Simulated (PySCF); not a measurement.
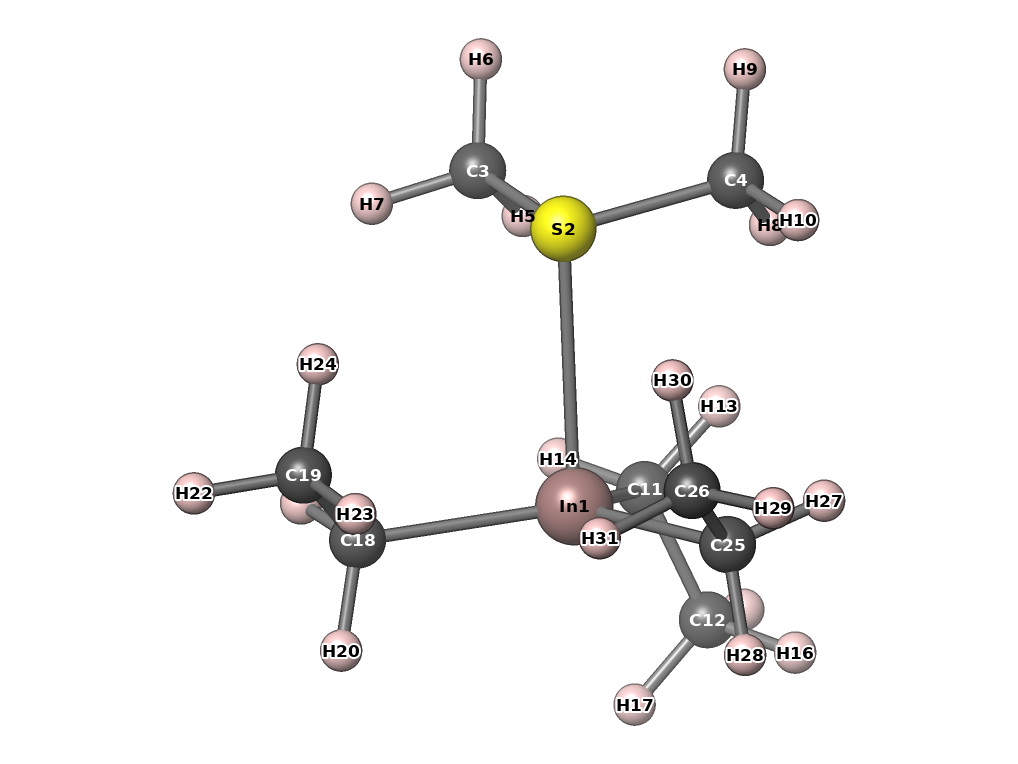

C11 lies behind In1. The molecule seen a little off the In1–C11 bond, In1 in front. Depth is shown by fading: the farther an atom, the more it takes the colour of the background. The geometry was computed by an optimisation with PBE0-D3(BJ)/def2-SVP. No frequency run is at hand to confirm it as a minimum.

Q: What is the torsion angle S2–In1–C11–C12? The sign is positive where the front bond must turn clockwise to cover the back bond.

A: 161°, antiperiplanar (anti).

Run time: the PBE0-D3(BJ)/def2-SVP geometry optimisation behind this took 12 min of wall time on 2 threads of Intel Xeon Platinum 8259CL. Shared host.
